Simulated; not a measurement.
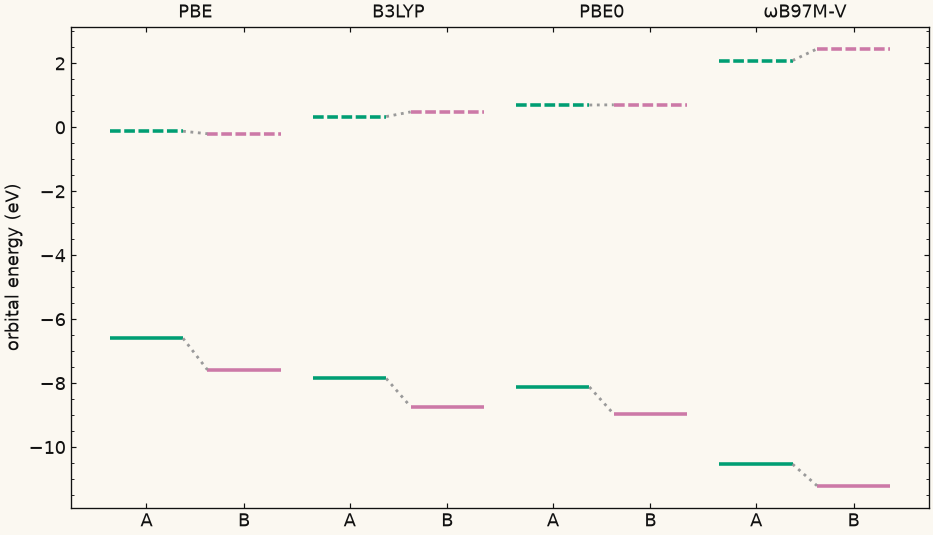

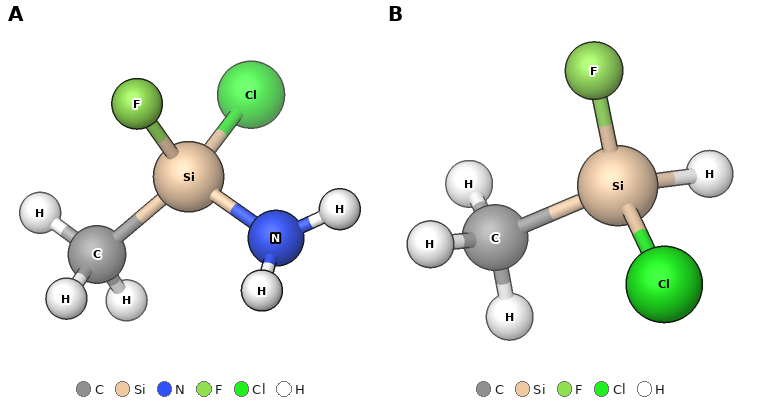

One change: A, CH₅ClFNSi (SMILES C[Si@](N)(F)Cl), becomes B, CH₄ClFSi (SMILES C[Si@@H](F)Cl). NH₂ on Si is replaced by H. HOMO (solid) and LUMO (dashed) computed in def2-TZVPP at PBE0-D4/def2-TZVP geometries, both minima by their frequencies, gas phase. Empty levels above zero depend strongly on the basis.

What does the change do to HOMO and LUMO?

PBE: the HOMO falls by 0.98 eV, the LUMO falls by 0.08 eV, and the separation goes from 6.48 to 7.38 eV. B3LYP: the HOMO falls by 0.88 eV, the LUMO rises by 0.15 eV, and the separation goes from 8.19 to 9.22 eV. PBE0: the HOMO falls by 0.85 eV, the LUMO hardly moves, and the separation goes from 8.82 to 9.67 eV. ωB97M-V: the HOMO falls by 0.67 eV, the LUMO rises by 0.36 eV, and the separation goes from 12.63 to 13.66 eV.

Do the functionals agree on the effect?

Not on every direction; the HOMO shift lies between −0.98 and −0.67 eV and the LUMO shift between −0.08 and 0.36 eV, while the separations themselves differ by up to 6.3 eV between functionals.
